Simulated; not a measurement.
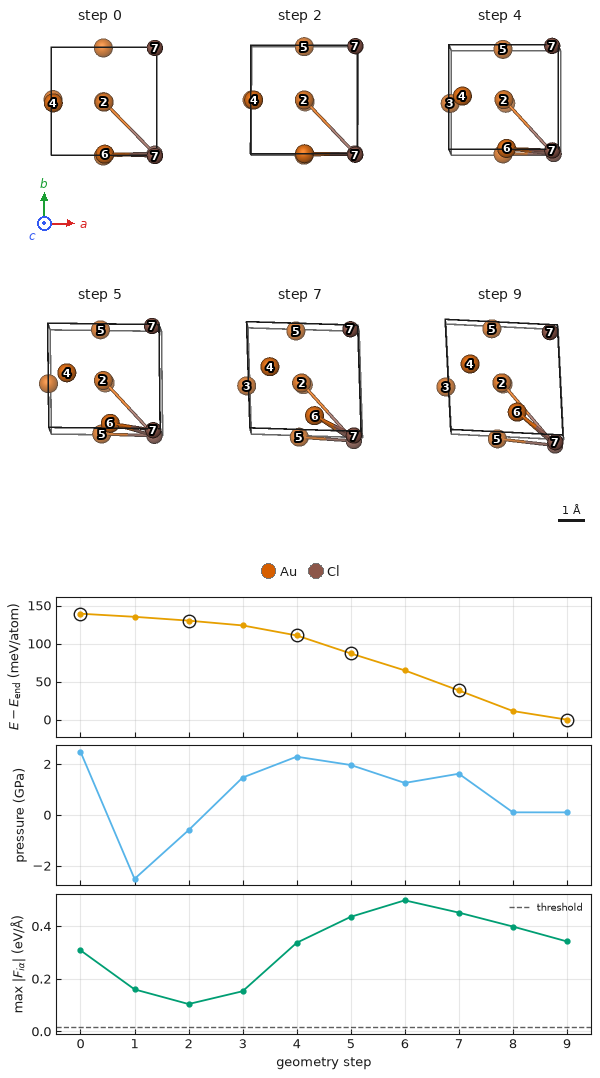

Frames of a relaxation of a crystal of Au$_{3}$Cl (built on the Cu3Au (L1_2)_221 type) (coarse preliminary run), marked on the history of the run. Style: ball-and-stick. Shown: the cell of the calculation, along the c axis.

Computed with DFT PBE, scalar-relativistic, plane waves, PAW.

The input:
```yaml
crystal:
  lattice:
    - [0.0395586657, 4.1757621402, -0.0070333095]
    - [-0.0868653148, -0.0070333095, 4.2899686099]
    - [8.2898878954, 0.0791173315, -0.1737306296]
  atoms:
    - { symbol: Au, position: [0.4956184233, 0.4963184673, 0.0106995919] }
    - { symbol: Au, position: [0.5018691894, 0.4914381574, 0.4965875145] }
    - { symbol: Au, position: [0.0157516402, 0.514687013, 0.2500572732] }
    - { symbol: Au, position: [0.0183864679, 0.4837881228, 0.7525823275] }
    - { symbol: Au, position: [0.49440321, -0.0067109016, 0.2475408813] }
    - { symbol: Au, position: [0.5078565155, 0.0101511053, 0.7458562715] }
    - { symbol: Cl, position: [-0.0157562515, 0.9945319065, -0.0088822887] }
    - { symbol: Cl, position: [-0.0181291948, 1.0157961293, 0.5055584289] }
basis:
  ecutwfc: 420
kpoints:
  mp_grid: { grid: [6, 6, 4] }
hamiltonian:
  xc: pbe
scf:
  occupations: { method: gaussian, width: 0.1 }
output:
  forces: true
  stress: true
  eigenvalues: true
relax:
  adjacent_minimum: "off"
  f_tol: 0.015
  max_steps: 120
  cell: { stress_tol: 0.15 }
```

Run as
```bash
dft run input.yaml --threads 1 --pin off --max-ram 2560MiB --backend cpu --events-out ev --progress --plain --runs-dir out
```

Describe the path.

The run was cut off at its time limit before the relaxation converged, so the last structure is only a point on the way. The atom that moves furthest relative to the cell is Au4 (0.95 Å along [3 2 0]). Largest moves by element: Au 0.95 Å, Cl 0.53 Å. Cell: a 4.176 → 4.461 Å (+6.8 %), b 4.291 → 4.375 Å (+2.0 %), c 8.292 → 8.409 Å (+1.4 %), α 92.4° → 89.8°, β 88.9° → 89.4°, γ 90.2° → 95.7°. Volume +10.0 %. Some distances before and after: Au4–Cl8 2.815 → 3.669 Å, Au6–Cl8 2.994 → 3.632 Å, Au4–Cl7 2.944 → 3.562 Å, Au6–Cl7 2.960 → 3.575 Å. Near contacts open: Au4–Cl8 (2.81 → 3.67 Å). Bond angles that change, for instance: Au1–Cl7–Au4 62.3° → 96.5°, Au4–Cl7–Au6 65.4° → 94.5°, Au1–Cl7–Au6 66.0° → 95.0°. The space group stays P1 (No. 1). The energy falls by 139 meV per atom in 9 geometry steps. Largest force component: 0.31 eV/Å at the start, 0.34 eV/Å at the end. Pressure: 2.49 GPa at the start and 0.10 GPa at the end. Cost: 15 min on 1 thread of Arm Neoverse V2, with other jobs on the host, peak memory 0.8 GiB. From step 0 to 2: Au4 moves most (0.07 Å), volume +2.9 %, energy −9.1 meV per atom. From step 2 to 4: Au4 moves most (0.41 Å), volume +0.6 %, energy −19.5 meV per atom. From step 4 to 5: Au4 moves most (0.21 Å), volume +2.6 %, energy −23.7 meV per atom. From step 5 to 7: Au6 moves most (0.39 Å), volume +1.3 %, energy −48.6 meV per atom. From step 7 to 9: Au6 moves most (0.22 Å), volume +2.1 %, energy −38.4 meV per atom.
